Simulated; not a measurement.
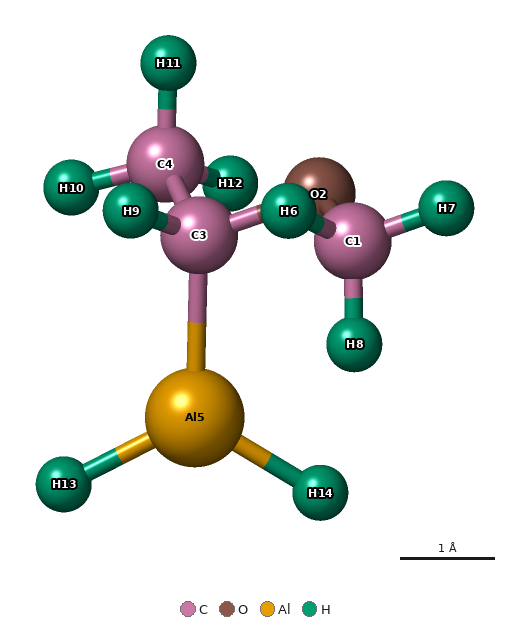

Figure 1. The structure as given in the input (ball-and-stick view, seen at a tilt; atoms are numbered from 1 in the order of the input). Sticks mark near contacts. Bond lengths as drawn: Al–C 2.00 Å, Al–H 1.59 Å, C–C 1.52 Å, C–H 1.09 to 1.11 Å and C–O 1.39 to 1.42 Å.

**C3H9AlO: one change and its effect**

System: C3H9AlO, SMILES CO[CH](C)[AlH2].
Method of run A: RKS SPW92 (LDA)/def2-TZVPP.

The geometry comes from this level: PBE0-D4/def2-TZVP. Text and figures count atoms from 1; the logs count them from 0 in places.

**Input, run A**
```yaml
crystal:
  periodic: [false, false, false]
  atoms:
    - {symbol: C, position_ang: [-1.585740, -0.566117, 1.118373]}
    - {symbol: O, position_ang: [-0.576596, -1.003921, 0.264322]}
    - {symbol: C, position_ang: [0.464559, -0.043122, 0.124675]}
    - {symbol: C, position_ang: [1.586455, -0.703243, -0.662365]}
    - {symbol: Al, position_ang: [-0.127021, 1.598253, -0.845211]}
    - {symbol: H, position_ang: [-1.211088, -0.390509, 2.137702]}
    - {symbol: H, position_ang: [-2.359658, -1.333798, 1.151522]}
    - {symbol: H, position_ang: [-2.046988, 0.371870, 0.759443]}
    - {symbol: H, position_ang: [0.855149, 0.206197, 1.126666]}
    - {symbol: H, position_ang: [2.445269, -0.031911, -0.751998]}
    - {symbol: H, position_ang: [1.922860, -1.617382, -0.163507]}
    - {symbol: H, position_ang: [1.264012, -0.984106, -1.669650]}
    - {symbol: H, position_ang: [0.817398, 2.880479, -0.852473]}
    - {symbol: H, position_ang: [-1.461610, 1.588110, -1.708599]}
basis:
  gaussian: {orbitals: def2-TZVPP}
hamiltonian: {xc: lda}
output: {orbitals: {seedname: orbitals}}
```

Command:
```bash
dft run in.yaml --threads 4 --pin off --events-out ev --progress --plain --max-ram 10444MiB
```

Hardware: 4 threads of INTEL XEON PLATINUM @ 2.30GHz, 23 GiB of memory available, shared host.

**Output (run A)**
```
Functional definition: SPW92
  exchange = slater_x
  correlation = pw_c
1491 factors; their error is unknown
mean field evaluation 1: about -11812.0993 eV, gradient 8.3e1 eV
mean field evaluation 2: about -11725.2825 eV, gradient 1.9e2 eV
mean field evaluation 4: about -11828.1062 eV, gradient 1.1e1 eV
mean field evaluation 8: about -11828.4141 eV, gradient 1.2e-1 eV
mean field evaluation 16: about -11828.3885 eV, gradient 5.5e-4 eV
mean field -11828.38845441 eV, -434.6852581297 hartree, gradient 2.8e-5 eV, S^2 0.000000; 0 other end points of the search recorded, 0 dependent functions left out
reference -11828.38850483 eV, -434.6852599828 hartree; 24, 24 occupied and 268, 268 virtual orbitals, 1491 factors
Total energy: -11828.38850483 eV, -434.6852599828 hartree
```

The input of run B differs as follows (lines with − go, lines with + come):
```diff
-hamiltonian: {xc: lda}
+hamiltonian: {xc: {name: B97M-V}}
```

Predict how the results change.

The total energies belong to different methods, so their difference says nothing on which is more stable or more accurate. The HOMO goes from −5.32 to −5.61 eV. The LUMO goes from −2.50 to −2.16 eV.

**Output (run B)**
```
Functional definition: B97M-V
  parameter cx00 = 1.000
  parameter cx01 = 1.308
  parameter cx02 = 1.901
  parameter cx10 = 0.416
  parameter cx11 = 3.070
  parameter css00 = 1.000
  parameter css02 = -1.855
  parameter css10 = -5.668
  parameter css32 = -20.497
  parameter css42 = -20.364
  parameter cos00 = 1.000
  parameter cos01 = 1.573
  parameter cos03 = -6.298
  parameter cos10 = 2.535
  parameter cos32 = -6.427
  parameter b = 6.0
  parameter c = 0.01
  gx(w, u) = cx00 + cx01*u + cx02*u^2 + (cx10 + cx11*u)*w
  gss(w, u) = css00 + css02*u^2 + css10*w + (css32*w^3 + css42*w^4)*u^2
  gos(w, u) = cos00 + cos01*u + cos03*u^3 + cos10*w + cos32*w^3*u^2
  exchange = spin_sum(e_x_unif_s*gx(b97_w, b97_u_x))
  correlation = spin_sum(e_c_pw_mod_same_spin*gss(b97_w, b97_u_same))
      + integral(e_c_pw_mod_opposite_spin*gos(b97_w_opposite, b97_u_opposite)) + vv10(b, c)
1491 factors; their error is unknown
mean field evaluation 1: about -11890.1700 eV, gradient 6.6e1 eV
mean field evaluation 2: about -11837.0392 eV, gradient 1.5e2 eV
mean field evaluation 4: about -11900.8024 eV, gradient 7.0e0 eV
mean field evaluation 8: about -11900.9741 eV, gradient 3.6e-1 eV
mean field evaluation 16: about -11900.9520 eV, gradient 6.5e-4 eV
mean field -11900.95199884 eV, -437.3519192022 hartree, gradient 2.9e-5 eV, S^2 0.000000; 0 other end points of the search recorded, 0 dependent functions left out
reference -11900.95207418 eV, -437.3519219712 hartree; 24, 24 occupied and 268, 268 virtual orbitals, 1491 factors
Total energy: -11900.95207418 eV, -437.3519219712 hartree
```

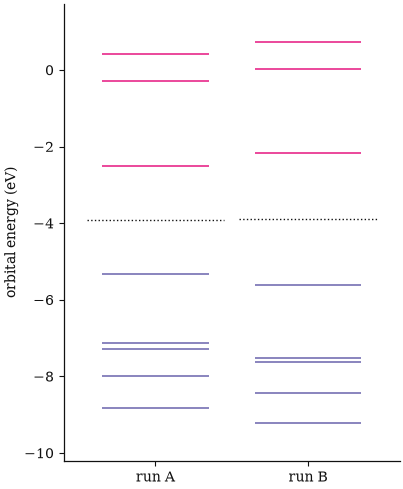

Figure 2. The five highest filled and three lowest empty orbital energies of the two runs; the dotted lines part filled from empty levels. The HOMO–LUMO gap is 2.83 eV in run A and 3.45 eV in run B.

**The two runs side by side**

| quantity | run A | run B |
| --- | --- | --- |
| outcome | converged | converged |
| total energy (hartree) | −434.685260 | −437.351922 |
| HOMO (eV) | −5.32 | −5.61 |
| LUMO (eV) | −2.50 | −2.16 |
| basis functions | 292 | 292 |
| wall time (shared host) | 1 s | 4.7 s |

Hardware for the timed runs behind this: 4 threads of Intel Xeon Platinum 8581C. The machines were shared, and the program was a development build.
